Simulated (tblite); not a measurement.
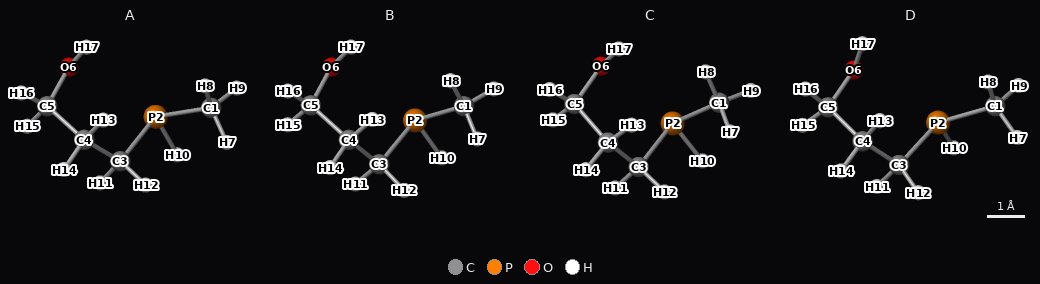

4 geometries from one relaxation of C$_{4}$H$_{11}$OP, in shuffled order. Style: ball-and-stick. Shown at a tilt.

The calculation used GFN2-xTB geometry optimisation, gas phase (tblite). 

Put them in the order of the run, from the start to the converged end.

Answer. D, A, B, C. They are steps 0, 18, 67, 112, at +96.7 kJ/mol, +7.77 kJ/mol, +1.57 kJ/mol relative to the last. Over 112 geometry steps the energy falls by 96.7 kJ/mol. The largest move after the best rigid fit is that of H7, 0.85 Å. By element the largest moves are H 0.85 Å, C 0.45 Å, P 0.38 Å, O 0.26 Å. Some distances before and after: P2–H10 1.460 → 1.410 Å, O6–H17 1.006 → 0.963 Å, P2–C3 1.832 → 1.873 Å, C3–H11 1.135 → 1.093 Å. Among the angles between lasting bonds that change: C1–P2–C3 113.9° → 99.0°, C3–P2–H10 106.6° → 91.8°, C1–P2–H10 105.4° → 93.5°. Groups turn about P2–C3 by about 25°, C5–O6 by about 20°. The run took 0.65 s on 1 thread of Arm Neoverse V1 (shared host).
